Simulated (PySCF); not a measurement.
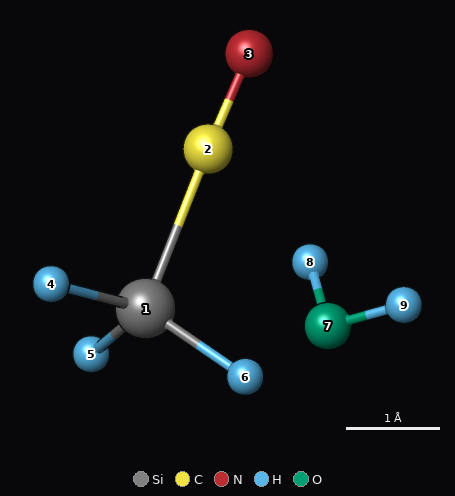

Figure 1. The input geometry (ball-and-stick view, seen at a tilt; atoms are numbered from 1 in the order of the input). Bond lengths as drawn: C–N 1.16 Å, C–Si 1.90 Å, H–O 0.95 Å and H–Si 1.44 to 1.48 Å.

# Run report: CH5NOSi, geometry relaxation

The run: geometry relaxation of CH5NOSi, SMILES N#C[SiH3].O. Method and program: PBE0-D3(BJ)/def2-SVPD geometry optimisation, gas phase (PySCF 2.14.0).

### What the program printed
```
step   0  E = -460.03838863  max force = 0.020415
step   1  E = -460.04168144  max force = 0.002028
step   2  E = -460.04174225  max force = 0.000429
step   3  E = -460.04177223  max force = 0.000452
step   4  E = -460.04179200  max force = 0.000507
step   5  E = -460.04183324  max force = 0.000503
step   6  E = -460.04190495  max force = 0.000585
step   7  E = -460.04198955  max force = 0.001370
step   8  E = -460.04206496  max force = 0.000882
step   9  E = -460.04224047  max force = 0.000742
step  10  E = -460.04226763  max force = 0.000552
step  11  E = -460.04229555  max force = 0.000307
step  12  E = -460.04230525  max force = 0.000269
optimisation converged
```

### Trajectory as extended XYZ (Å, eV, eV/Å), 13 frames, from step=0 to step=12
```
9
Properties=species:S:1:pos:R:3:forces:R:3 step=0 energy=-12518.28218
Si    0.4835   -0.3338    0.2586   -1.0195   1.0498  -0.4126
C    -0.7853    0.4539   -0.9152    0.1317  -0.0697   0.1832
N    -1.5530    0.8924   -1.6677    0.1315  -0.0593   0.1626
H     0.4270    0.5451    1.4474    0.0140   0.0440   0.2721
H     0.0073   -1.6634    0.5568   -0.1084  -0.7387   0.2478
H     1.7717   -0.1847   -0.3727    0.7948  -0.0769  -0.2967
O     0.3791   -1.7881   -2.0992    0.1945  -0.6763   0.7217
H    -0.5506   -1.8991   -2.2847   -0.3674   0.0256  -0.1717
H     0.7237   -1.2473   -2.7939    0.2288   0.5015  -0.7064
9
Properties=species:S:1:pos:R:3:forces:R:3 step=1 energy=-12518.37178
Si    0.4299   -0.2272    0.3167   -0.0198  -0.0291   0.0314
C    -0.8242    0.5116   -0.8508    0.0358  -0.0150   0.0026
N    -1.5974    0.9500   -1.5944   -0.0141  -0.0012  -0.0003
H     0.3821    0.6208    1.5411    0.0057   0.0141  -0.0122
H     0.0188   -1.6136    0.6361   -0.0391  -0.0209   0.0265
H     1.7679   -0.1589   -0.3138    0.0439   0.0542  -0.0143
O     0.4042   -1.8737   -2.1604   -0.0522   0.0543  -0.1043
H    -0.5391   -1.9005   -2.3541    0.0358  -0.0088   0.0159
H     0.7742   -1.3471   -2.8769    0.0039  -0.0478   0.0547
9
Properties=species:S:1:pos:R:3:forces:R:3 step=2 energy=-12518.37343
Si    0.4330   -0.2278    0.3253   -0.0006  -0.0215   0.0083
C    -0.8192    0.5053   -0.8467    0.0084  -0.0062  -0.0140
N    -1.5929    0.9408   -1.5917   -0.0037  -0.0053   0.0080
H     0.3804    0.6288    1.5429    0.0062   0.0083   0.0055
H     0.0179   -1.6136    0.6514   -0.0060   0.0087   0.0091
H     1.7734   -0.1479   -0.3048    0.0019   0.0176   0.0056
O     0.3981   -1.8742   -2.1678   -0.0112   0.0060  -0.0221
H    -0.5439   -1.8974   -2.3640    0.0045   0.0083  -0.0085
H     0.7774   -1.3512   -2.8804    0.0005  -0.0158   0.0080
9
Properties=species:S:1:pos:R:3:forces:R:3 step=3 energy=-12518.37425
Si    0.4363   -0.2261    0.3369   -0.0027   0.0110  -0.0003
C    -0.8152    0.4971   -0.8420   -0.0002  -0.0021  -0.0059
N    -1.5905    0.9272   -1.5885   -0.0014  -0.0055   0.0064
H     0.3803    0.6385    1.5489    0.0010   0.0002   0.0047
H     0.0208   -1.6103    0.6702    0.0116   0.0070  -0.0009
H     1.7776   -0.1369   -0.2917   -0.0092  -0.0102   0.0065
O     0.3901   -1.8766   -2.1763    0.0120  -0.0218   0.0233
H    -0.5501   -1.8883   -2.3797   -0.0181   0.0173  -0.0151
H     0.7832   -1.3599   -2.8849    0.0070   0.0042  -0.0186
9
Properties=species:S:1:pos:R:3:forces:R:3 step=4 energy=-12518.37479
Si    0.4383   -0.2227    0.3470   -0.0026   0.0229  -0.0019
C    -0.8142    0.4901   -0.8369   -0.0050   0.0021   0.0015
N    -1.5921    0.9139   -1.5842   -0.0012  -0.0047   0.0030
H     0.3801    0.6473    1.5553   -0.0029  -0.0026   0.0016
H     0.0262   -1.6063    0.6861    0.0157   0.0012  -0.0050
H     1.7796   -0.1298   -0.2811   -0.0094  -0.0201   0.0026
O     0.3827   -1.8801   -2.1831    0.0131  -0.0242   0.0261
H    -0.5556   -1.8741   -2.3950   -0.0171   0.0206  -0.0098
H     0.7918   -1.3720   -2.8888    0.0095   0.0048  -0.0180
9
Properties=species:S:1:pos:R:3:forces:R:3 step=5 energy=-12518.37591
Si    0.4410   -0.2142    0.3674    0.0021   0.0259  -0.0034
C    -0.8165    0.4751   -0.8243   -0.0128   0.0090   0.0135
N    -1.6014    0.8840   -1.5726   -0.0018  -0.0032  -0.0045
H     0.3789    0.6662    1.5680   -0.0074  -0.0050  -0.0043
H     0.0407   -1.5981    0.7177    0.0141  -0.0073  -0.0084
H     1.7812   -0.1179   -0.2625   -0.0065  -0.0239  -0.0048
O     0.3663   -1.8887   -2.1967    0.0068  -0.0151   0.0120
H    -0.5661   -1.8324   -2.4279   -0.0074   0.0232   0.0057
H     0.8157   -1.4064   -2.8962    0.0129  -0.0034  -0.0058
9
Properties=species:S:1:pos:R:3:forces:R:3 step=6 energy=-12518.37786
Si    0.4435   -0.1999    0.3993    0.0135   0.0125  -0.0073
C    -0.8270    0.4485   -0.8006   -0.0237   0.0169   0.0282
N    -1.6256    0.8303   -1.5485   -0.0017  -0.0014  -0.0167
H     0.3753    0.6972    1.5869   -0.0101  -0.0068  -0.0104
H     0.0677   -1.5855    0.7684    0.0047  -0.0139  -0.0087
H     1.7797   -0.1004   -0.2381   -0.0018  -0.0161  -0.0133
O     0.3361   -1.9019   -2.2186   -0.0024   0.0054  -0.0149
H    -0.5757   -1.7414   -2.4829    0.0072   0.0223   0.0301
H     0.8606   -1.4818   -2.9062    0.0143  -0.0189   0.0129
9
Properties=species:S:1:pos:R:3:forces:R:3 step=7 energy=-12518.38016
Si    0.4449   -0.1750    0.4527    0.0324  -0.0192  -0.0171
C    -0.8554    0.3965   -0.7532   -0.0437   0.0241   0.0492
N    -1.6803    0.7253   -1.4977    0.0066   0.0029  -0.0364
H     0.3666    0.7520    1.6158   -0.0109  -0.0079  -0.0145
H     0.1191   -1.5632    0.8572   -0.0148  -0.0182  -0.0020
H     1.7707   -0.0691   -0.2045    0.0038   0.0072  -0.0233
O     0.2745   -1.9143   -2.2591    0.0061   0.0492  -0.0582
H    -0.5543   -1.5430   -2.5817    0.0148   0.0011   0.0704
H     0.9249   -1.6559   -2.9184    0.0057  -0.0392   0.0319
9
Properties=species:S:1:pos:R:3:forces:R:3 step=8 energy=-12518.38221
Si    0.4413   -0.1818    0.4370    0.0254  -0.0202  -0.0134
C    -0.8594    0.4062   -0.7613   -0.0299   0.0156   0.0398
N    -1.6801    0.7447   -1.5062    0.0042  -0.0004  -0.0294
H     0.3675    0.7380    1.6060   -0.0064  -0.0055  -0.0105
H     0.1094   -1.5707    0.8348   -0.0148  -0.0131  -0.0048
H     1.7662   -0.0770   -0.2221    0.0030   0.0104  -0.0194
O     0.2886   -1.9117   -2.2478   -0.0001   0.0372  -0.0336
H    -0.5549   -1.5590   -2.5524    0.0249   0.0061   0.0453
H     0.9217   -1.6389   -2.9180   -0.0063  -0.0302   0.0261
9
Properties=species:S:1:pos:R:3:forces:R:3 step=9 energy=-12518.38699
Si    0.4274   -0.1943    0.4100    0.0124  -0.0361   0.0017
C    -0.9013    0.3989   -0.7572   -0.0018  -0.0046   0.0072
N    -1.7244    0.7328   -1.5019    0.0061  -0.0051  -0.0124
H     0.3651    0.7189    1.5842    0.0094  -0.0001   0.0019
H     0.1080   -1.5873    0.8064   -0.0168   0.0056  -0.0074
H     1.7369   -0.0816   -0.2773    0.0019   0.0315  -0.0032
O     0.2941   -1.8996   -2.2278   -0.0038   0.0114   0.0381
H    -0.5101   -1.4500   -2.5090    0.0148  -0.0011  -0.0261
H     0.9380   -1.7241   -2.9192   -0.0221  -0.0014   0.0002
9
Properties=species:S:1:pos:R:3:forces:R:3 step=10 energy=-12518.38773
Si    0.4278   -0.1978    0.4060    0.0048  -0.0242  -0.0040
C    -0.9050    0.3940   -0.7575   -0.0054   0.0035   0.0031
N    -1.7273    0.7251   -1.5043    0.0072  -0.0048  -0.0071
H     0.3675    0.7141    1.5814    0.0065  -0.0023   0.0035
H     0.1083   -1.5914    0.8002   -0.0043   0.0048  -0.0047
H     1.7341   -0.0765   -0.2862    0.0018   0.0196   0.0028
O     0.2892   -1.8942   -2.2208    0.0025   0.0106   0.0284
H    -0.5022   -1.4278   -2.5101   -0.0089  -0.0007  -0.0207
H     0.9381   -1.7419   -2.9128   -0.0041  -0.0065  -0.0013
9
Properties=species:S:1:pos:R:3:forces:R:3 step=11 energy=-12518.38849
Si    0.4309   -0.2033    0.3999   -0.0107   0.0045  -0.0134
C    -0.9061    0.3886   -0.7597   -0.0027   0.0122   0.0065
N    -1.7260    0.7163   -1.5108    0.0041  -0.0007  -0.0002
H     0.3732    0.7040    1.5793   -0.0029  -0.0047   0.0043
H     0.1118   -1.5979    0.7887    0.0130  -0.0018  -0.0017
H     1.7340   -0.0651   -0.2955    0.0029  -0.0032   0.0054
O     0.2774   -1.8834   -2.2086    0.0059   0.0158  -0.0018
H    -0.4965   -1.4018   -2.5198   -0.0148  -0.0074  -0.0043
H     0.9379   -1.7661   -2.8965    0.0052  -0.0147   0.0052
9
Properties=species:S:1:pos:R:3:forces:R:3 step=12 energy=-12518.38875
Si    0.4322   -0.2050    0.3956   -0.0112   0.0129  -0.0084
C    -0.9055    0.3915   -0.7610    0.0006   0.0092   0.0036
N    -1.7236    0.7201   -1.5136    0.0012   0.0023   0.0033
H     0.3752    0.6970    1.5792   -0.0054  -0.0043   0.0036
H     0.1148   -1.6011    0.7797    0.0133  -0.0037  -0.0021
H     1.7352   -0.0603   -0.2989    0.0022  -0.0078   0.0033
O     0.2728   -1.8787   -2.2023    0.0040   0.0138  -0.0056
H    -0.4974   -1.3984   -2.5248   -0.0092  -0.0086  -0.0009
H     0.9383   -1.7739   -2.8874    0.0045  -0.0138   0.0034
```

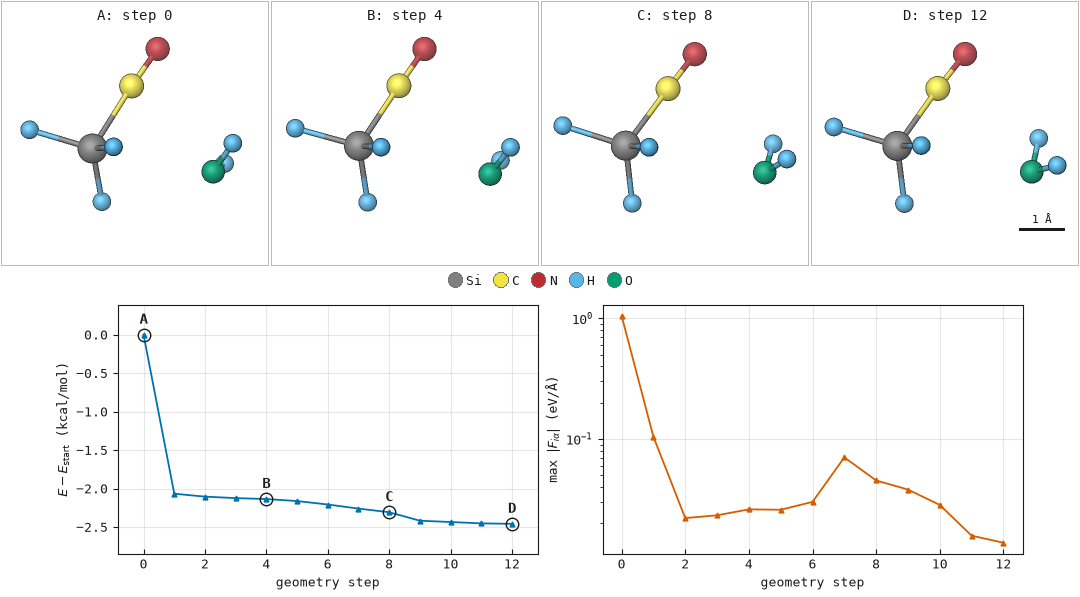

Figure 2. Frames of the relaxation (ball-and-stick view, seen at a tilt) above the curves, on which the letters mark them (steps are counted from 0).

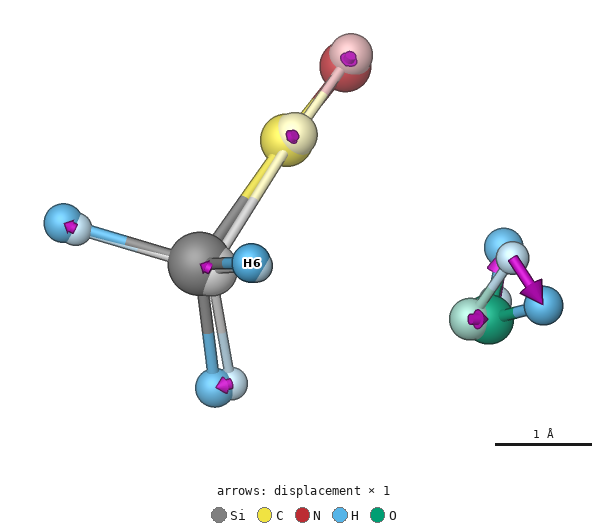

Figure 3. Start (faint) and end (solid) with the displacements as pink arrows, at true length (ball-and-stick view, seen at a tilt). The two geometries are laid on each other by the best rigid fit. The largest moves after the best rigid fit, 0.61 Å, are those of H8 and H9. Largest moves by element: H 0.61 Å, O 0.23 Å, N 0.19 Å, C 0.14 Å, Si 0.13 Å. Among the contacts that change: Si1–H5 1.443 → 1.482 Å, Si1–C2 1.900 → 1.866 Å, Si1–H4 1.480 → 1.489 Å, O7–H8 0.955 → 0.963 Å. Among the angles that change: H5–Si1–H6 118.7° → 113.7°, C2–Si1–H4 103.0° → 105.8°. The energy falls by 2.46 kcal/mol in 12 geometry steps. The largest force component goes from 1 to 0.014 eV/Å. (Atoms are counted from 1 in the order of the input.)

The run was set up as follows.

### The input
```
{"job": {"xc": "PBE0", "basis": "def2-SVPD", "d3": "d3bj", "grid": 2, "kind": "geom", "shake": 0.01}, "charge": 0, "multiplicity": 1, "parts": [{"atoms": "0-5", "charge": 0, "multiplicity": 1}, {"atoms": "6-8", "charge": 0, "multiplicity": 1}]}
Si     0.483469    -0.333839     0.258554
C     -0.785325     0.453908    -0.915213
N     -1.553014     0.892447    -1.667723
H      0.427032     0.545053     1.447438
H      0.007270    -1.663351     0.556773
H      1.771675    -0.184739    -0.372658
O      0.379089    -1.788133    -2.099159
H     -0.550644    -1.899122    -2.284698
H      0.723682    -1.247308    -2.793923
```

The first line tells a small driver script what to run in PySCF; the rest is the geometry in Å.

Launched with:
```bash
OMP_NUM_THREADS=1 python <driver script> task.json out
```

### Results in brief

| quantity | value |
| --- | --- |
| outcome | converged |
| total energy | −460.042305 hartree |
| dipole moment | 2.64 D |
| point group | C1 |
| hardware | 1 CPU thread, shared host |
| wall time | 72 s |
| peak memory | 0.55 GiB |

Hardware: one thread of Arm Neoverse V1. The machine was shared with other jobs.
